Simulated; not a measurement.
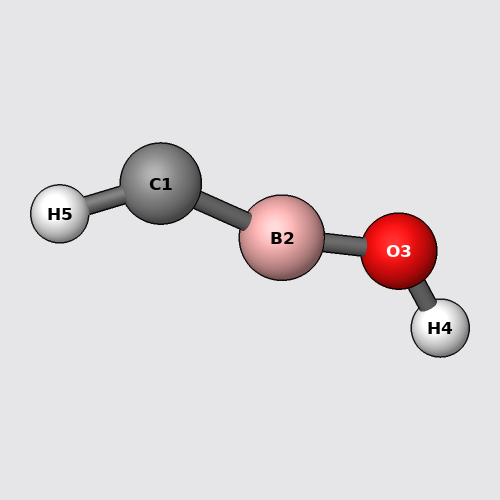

The questions are on Mulliken charges. State: charge +1, singlet. Computed geometry: PBE0-D4/def2-TZVP optimisation. No frequency run is at hand to confirm it as a minimum. Properties computed with RKS PBE0-D4/def2-TZVP.

List the Mulliken charges.

| atom | value (e) |
| --- | --- |
| C1 | 0.10 |
| B2 | 0.31 |
| O3 | −0.11 |
| H4 | 0.43 |
| H5 | 0.27 |

Mulliken values depend strongly on the basis set and can even reverse the polarity of a bond.

Cost: the PBE0-D4/def2-TZVP run behind this (5 atoms in its input) took 13 s of wall time on 2 threads of Arm Neoverse V1. The host was shared, so the time is rough. The program was a development build.
